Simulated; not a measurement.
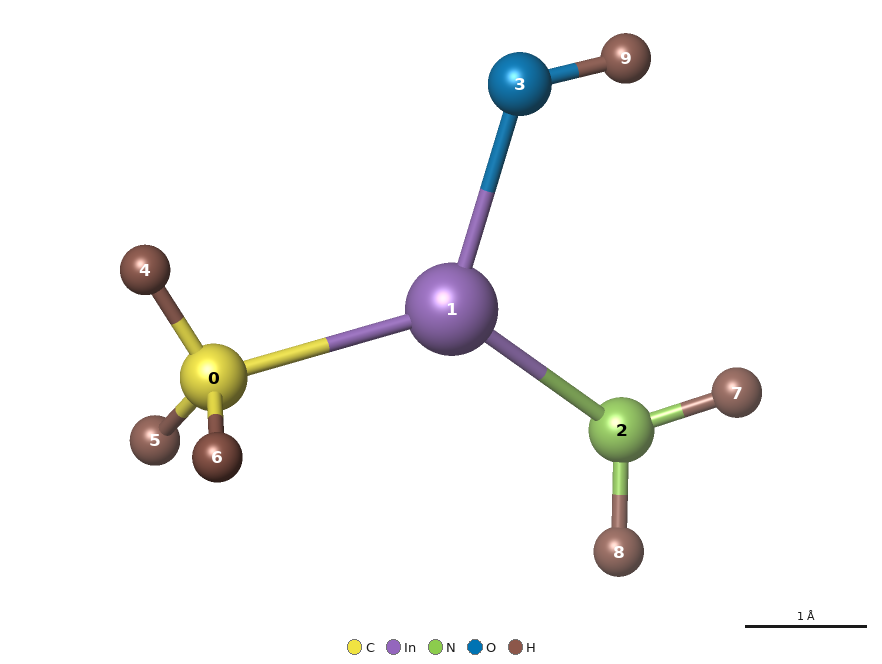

The picture shows the input geometry. Atoms are numbered from 0, in the order of the input.

Input file:

```yaml
crystal:
  periodic: [false, false, false]
  atoms:
    - {symbol: C, position_ang: [-1.040082, 1.461591, 0.671095]}
    - {symbol: In, position_ang: [0.082745, -0.085291, -0.265117]}
    - {symbol: N, position_ang: [0.900534, -1.764470, 0.507541]}
    - {symbol: O, position_ang: [0.266986, -0.010403, -2.252076]}
    - {symbol: H, position_ang: [-1.589214, 2.013835, -0.090379]}
    - {symbol: H, position_ang: [-1.739339, 1.039007, 1.392450]}
    - {symbol: H, position_ang: [-0.369015, 2.144218, 1.193236]}
    - {symbol: H, position_ang: [1.612909, -2.243248, -0.023011]}
    - {symbol: H, position_ang: [1.135885, -1.795741, 1.487957]}
    - {symbol: H, position_ang: [0.738590, -0.759508, -2.621687]}
basis:
  gaussian: {orbitals: def2-SVP}
hamiltonian: {xc: {name: BLYP}}
md: {timestep: 1 fs, n_steps: 20, ensemble: nvt_nose_hoover, temperature: 300, initial_velocities: maxwell_boltzmann, seed: 252}
```

Command:

```sh
dft run in.yaml --threads 4 --pin off --events-out ev --progress --plain --max-ram 10444MiB
```

Output (its end):

```
mean field -9839.14846542 eV, -361.5820368897 hartree, gradient 9.5e-6 eV, S^2 0.000000; 1 other end points of the search recorded, 0 dependent functions left out
the calculation of the forces begins
reference -9839.14883386 eV, -361.5820504299 hartree; 24, 24 occupied and 74, 74 virtual orbitals, 1137 factors
md step    20: t =    20.00 fs  T =   185.8 K  F+E_penalty+E_count = -9839.14846542 eV  E_kin = 0.192139 eV  conserved = -9838.95855653 eV  (29 SCF iters)
Total energy: -9839.14883386 eV, -361.5820504299 hartree
Atom 0 at    -1.108815     1.568818     0.641706 Å, force     2.372164     0.107267     1.211582 eV/Å
Atom 1 at     0.083393    -0.097142    -0.248309 Å, force    -0.091164     0.155458    -0.670766 eV/Å
Atom 2 at     0.958575    -1.834788     0.509107 Å, force    -0.529453     0.289646    -0.656848 eV/Å
Atom 3 at     0.259185     0.035507    -2.350095 Å, force    -1.817266     2.397783     1.929197 eV/Å
Atom 4 at    -1.657395     2.092911    -0.104632 Å, force    -0.659657     0.630915    -1.135734 eV/Å
Atom 5 at    -1.756546     1.259728     1.453108 Å, force    -0.507952    -0.454657     0.469319 eV/Å
Atom 6 at    -0.325081     2.269295     1.119130 Å, force    -0.834480    -0.666246    -0.660614 eV/Å
Atom 7 at     1.682059    -2.320341    -0.028160 Å, force     0.097085     0.050721    -0.008001 eV/Å
Atom 8 at     1.141370    -1.901582     1.501169 Å, force     0.201063    -0.024409     0.590571 eV/Å
Atom 9 at     0.767903    -0.680766    -2.632420 Å, force     1.769661    -2.486479    -1.068707 eV/Å
Dipole moment:     0.202476    -0.118801     0.482581 e Å
```

Self-consistency was reached.

Cost: the calculation behind this (10 atoms in its input) took 16 s on 4 threads of Arm Neoverse V2. The host was shared with other jobs. The program was a development build.
